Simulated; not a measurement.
# Equilibrium of SiH2(SiH3)F + C4H7F ⇌ SiH3(SiH3) + C4H6F2 at process temperatures

Species: SiH2(SiH3)F, singlet; C4H7F `C/C=C(/C)F`, singlet; SiH3(SiH3) (disilane), singlet; C4H6F2 `C/C=C(\F)CF`, singlet. The partners trade F for H: Si–F and C–H bonds give way to Si–H and C–F.

The electronic reaction energy at CCSD(T)/CBS estimate is +217.0 kJ/mol. Shapes: PBE0-D4/def2-TZVP. Flexible molecules stand in one conformer, not always the lowest. Programs: an electronic-structure code. Enthalpy and entropy come from rigid-rotor, harmonic-oscillator sums on unscaled PBE0-D4/def2-TZVP wavenumbers, ideal gases at 1 bar. Symmetry numbers: SiH2(SiH3)F 1, C4H7F 1, SiH3(SiH3) 6, C4H6F2 1. R = 8.3145 J/(mol K).

| T (K) | ΔH (kJ/mol) | ΔS (J/(mol K)) |
| --- | --- | --- |
| 800 | +211.3 | -15.9 |
| 1100 | +212.0 | -15.3 |
| 1400 | ? | ? |

Task: Work out ln K at 800 and 1100 K, and from these estimate it at 1400 K.

Result: 
1. 800 K: ΔG = +211.3 − 800 × (-15.9)/1000 = +224.0 kJ/mol; ln K = −ΔG/RT = -33.68.
2. 1100 K: ΔG = +212.0 − 1100 × (-15.3)/1000 = +228.8 kJ/mol; ln K = −ΔG/RT = -25.02.
3. Slope against 1000/T: (-25.02 − (-33.68))/(0.9091 − 1.2500) = -25.40, that is −ΔH/R with ΔH near +211 kJ/mol.
4. 1400 K: ln K = -33.68 + (-25.40) × (0.7143 − 1.2500) = -20.07.

The full sums give ΔH = +212.6 kJ/mol, ΔS = -14.8 J/(mol K), ΔG = +233.3 kJ/mol and ln K = -20.04 at 1400 K, so the line is off by -0.03 in ln K; without rounding the miss is -0.02, from the change of ΔH with temperature. The reactants are favoured over this whole range. An error of 10 kJ/mol in the energy moves ln K by 0.9 at 1400 K. Soft modes are treated as harmonic, which can err either way at these temperatures; the lowest are those of SiH2(SiH3)F (100 cm⁻¹), C4H7F (137 cm⁻¹), SiH3(SiH3) (135 cm⁻¹), C4H6F2 (108 cm⁻¹). Other conformers aren't counted. The CBS estimate extrapolates MP2 from def2-TZVPP and def2-QZVPP and adds CCSD(T) − MP2 in the triple-zeta set, cores frozen.

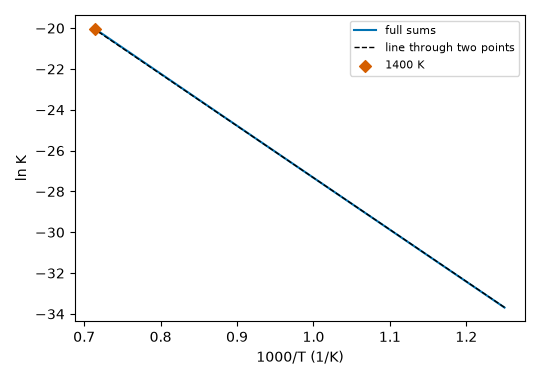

The van 't Hoff plot.

Timing: 4 of the runs behind this (PBE0-D4/def2-TZVP vibrational analysis; inputs of 8 to 12 atoms) took 20 s to 4.8 min of wall time each, on 2 to 4 threads of Intel Xeon 6975P-C (where recorded). Some hosts were shared, and the program was a development build.
